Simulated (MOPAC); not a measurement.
## Frequency calculation, with input and output: CuF

System: CuF.
Method: PM6, closed shell (MOPAC 23.2.5).

The geometry was optimised with PM6.

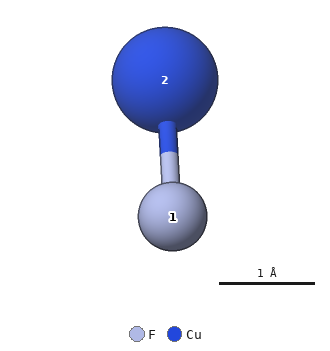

**Figure 1.** The input geometry (ball-and-stick view, seen at an oblique angle; atoms are numbered from 1 in the order of the input). Sticks mark near contacts. Bond lengths as drawn: Cu–F 1.66 Å.

The input (input.mop)
```
force thermo(200,600,200) pm6 aux(precision=6) threads=1
PM6 frequencies

F 0.716496 1 -0.250506 1 0.321017 1
Cu -0.723945 1 0.247096 1 -0.335736 1
```

Run on 1 thread of Arm Neoverse V1, 24 GiB of memory available, shared host.

Launched with:
```bash
mopac input.mop
```

Log
```
MOPAC v23.2.5
PM6 CALCULATION RESULTS

 *  PM6        - The PM6 Hamiltonian to be used
 *  FORCE      - FORCE CALCULATION SPECIFIED
 *  THREADS=1  - MULTI-THREADING NOT USED
 *  AUX        - OUTPUT AUXILIARY INFORMATION
 *  THERMO     - THERMODYNAMIC QUANTITIES TO BE CALCULATED
force thermo(200,600,200) pm6 aux(precision=6) threads=1
 PM6 frequencies

   ATOM   CHEMICAL          X               Y               Z
  NUMBER   SYMBOL      (ANGSTROMS)     (ANGSTROMS)     (ANGSTROMS)

     1       F          0.71649600  *  -0.25050600  *   0.32101700  *
     2      Cu         -0.72394500  *   0.24709600  *  -0.33573600  *

          CARTESIAN COORDINATES

    NO.       ATOM           X           Y           Z

     1         F          0.7165     -0.2505      0.3210
     2        Cu         -0.7239      0.2471     -0.3357

           Empirical Formula: F Cu  =     2 atoms

      MOLECULAR POINT GROUP   :   C*v

      RHF CALCULATION, NO. OF DOUBLY OCCUPIED LEVELS = 9

          HEAT OF FORMATION =       8.103637 KCALS/MOLE

          CARTESIAN COORDINATE DERIVATIVES

   NUMBER  ATOM         X            Y            Z

     1       F     -0.000821     0.000000     0.000000
     2      Cu      0.000821     0.000000     0.000000

 DIPOLE           X         Y         Z       TOTAL
 POINT-CHG.     3.750     0.000     0.000     3.750
 HYBRID         0.161     0.000     0.000     0.161
 SUM            3.910     0.000     0.000     3.910

          GRADIENT NORM =   0.00116

          MOLECULAR WEIGHT =   82.54

          ROTATIONAL CONSTANTS IN CM(-1)

          A =    0.00000000   B =    0.41854877   C =    0.41854877

           PRINCIPAL MOMENTS OF INERTIA IN UNITS OF 10**(-40)*GRAM-CM**2

          A =        0.0000   B =       66.8805   C =       66.8805

          ORIENTATION OF MOLECULE IN FORCE CALCULATION

    NO.       ATOM         X         Y         Z

     1          F      -1.2775    0.0000    0.0000
     2         Cu       0.3819    0.0000    0.0000

    FIRST DERIVATIVES WILL BE USED IN THE CALCULATION OF SECOND DERIVATIVES

          ESTIMATED TIME TO COMPLETE CALCULATION =        0.00 SECONDS

    FOR POINT-GROUP C*v  THERE ARE  84 UNIQUE SYMMETRY FUNCTIONS.

 STEP:   1 TIME =     0.00 SECS, INTEGRAL =      0.00 TIME LEFT: 172800.00
 STEP:   2 TIME =     0.01 SECS, INTEGRAL =      0.01 TIME LEFT: 172799.99
 STEP:   3 TIME =     0.00 SECS, INTEGRAL =      0.01 TIME LEFT: 172799.99
 STEP:   4 TIME =     0.00 SECS, INTEGRAL =      0.01 TIME LEFT: 172799.99
 STEP:   5 TIME =     0.01 SECS, INTEGRAL =      0.02 TIME LEFT: 172799.98
 STEP:   6 TIME =     0.00 SECS, INTEGRAL =      0.02 TIME LEFT: 172799.98

(To convert to Hartree/Bohr^2, multiply by (10^(-21) x N x a0^2)/(4.184 x 627.51) =  0.0642)

           FORCE MATRIX IN MILLIDYNES/ANGSTROM

                  F  1      Cu  2
 ------------------------------
     F    1   3.059618
    Cu    2   3.059526   3.059434

          HEAT OF FORMATION =       8.103637 KCALS/MOLE

          ZERO POINT ENERGY       0.852 KCAL/MOL

           NORMAL COORDINATE ANALYSIS (Total motion = 1 Angstrom)

   Root No.       1

                 1 Sig

                 595.9

           1    0.7698
           2   -0.0000
           3   -0.0000
           4   -0.2302
           5    0.0000
           6    0.0000

           MASS-WEIGHTED COORDINATE ANALYSIS (NORMAL COORDINATES)

   Root No.       1

                 1 Sig

                 595.9

           1    0.8774
           2   -0.0000
           3   -0.0000
           4   -0.4797
           5    0.0000
           6    0.0000

          DESCRIPTION OF VIBRATIONS

 VIBRATION          1    1Sig        ATOM PAIR     ENERGY CONTRIBUTION    RADIAL
 FREQUENCY           595.86         F 1 -- Cu2        +100.0% (100.0%)    100.0%
 TRANSITION DIPOLE   2.9676
 TRAVEL (Ang.)       0.0880
 REDUCED MASS       14.6257
 EFFECTIVE MASS     26.9387
 FORCE CONSTANT      3.0595

      SYMMETRY NUMBER FOR POINT-GROUP C*v =  1

          SYSTEM IS A GROUND STATE

 PM6 frequencies

          MOLECULE IS LINEAR

          THERE ARE  1 GENUINE VIBRATIONS IN THIS SYSTEM
          THIS THERMODYNAMICS CALCULATION IS LIMITED TO
          MOLECULES WHICH HAVE NO INTERNAL ROTATIONS

                    CALCULATED THERMODYNAMIC PROPERTIES
                                          *
   TEMP. (K)   PARTITION FUNCTION   H.O.F.    ENTHALPY  HEAT CAPACITY ENTROPY
                                   KCAL/MOL   CAL/MOLE    CAL/K/MOL  CAL/K/MOL

 298.00  VIB.     0.1060D+01                   101.6580     1.0400     0.4563
         ROT.     0.4949D+03                   592.1869     1.9872    14.3163
         INT.     0.5244D+03                   693.8449     3.0272    14.7726
         TRA.     0.7250D+27                  1480.4672     4.9680    39.1439
         TOT.                        8.104    2174.3120     7.9952    53.9166

 200.00  VIB.     0.1014D+01                    23.7561     0.5163     0.1463
         ROT.     0.3321D+03                   397.4409     1.9872    13.5239
         INT.     0.3367D+03                   421.1969     2.5035    13.6702
         TRA.     0.3986D+27                   993.6021     4.9680    37.1628
         TOT.                        7.344    1414.7990     7.4715    50.8330

 400.00  VIB.     0.1133D+01                   226.3301     1.3738     0.8137
         ROT.     0.6642D+03                   794.8817     1.9872    14.9013
         INT.     0.7525D+03                  1021.2118     3.3610    15.7150
         TRA.     0.1128D+28                  1987.2043     4.9680    40.6064
         TOT.                        8.938    3008.4160     8.3290    56.3214

 600.00  VIB.     0.1315D+01                   536.7709     1.6810     1.4389
         ROT.     0.9963D+03                  1192.3226     1.9872    15.7071
         INT.     0.1310D+04                  1729.0935     3.6682    17.1460
         TRA.     0.2071D+28                  2980.8064     4.9680    42.6208
         TOT.                       10.639    4709.8999     8.6362    59.7667

   *: NOTE: HEATS OF FORMATION ARE RELATIVE TO THE
            ELEMENTS IN THEIR STANDARD STATE AT 298K
              (=  Standard Enthalpy of Formation).

            Hvib:  Zero-point energy is not included.
                   frequencies of less than zero cm-1 are not included.
            Hrot = (3/2)RT
            Htra = (3/2)RT + pV = (5/2)RT

            Heat capacity is Cp, not Cv

           FORCE CONSTANT IN CARTESIAN COORDINATES (Millidynes/A)

    ATOM   CHEMICAL       X               Y               Z
   NUMBER   SYMBOL  FORCE CONSTANT  FORCE CONSTANT  FORCE CONSTANT

      1       F        3.059523        0.003045        0.003045
      2      Cu        3.059523        0.003045        0.003045

 *                    *
 * JOB ENDED NORMALLY *
 *                    *

 TOTAL JOB TIME:             0.02 SECONDS

 == MOPAC DONE ==
```

Summary

```csv
quantity,value
outcome,converged
heat of formation,8.10 kcal/mol
basis functions,13
zero-point energy,0.001357 hartree
"wavenumbers, lowest and highest",596 cm⁻¹
peak memory,0.072 GiB
```

Notes

MOPAC's energies along a path are heats of formation.
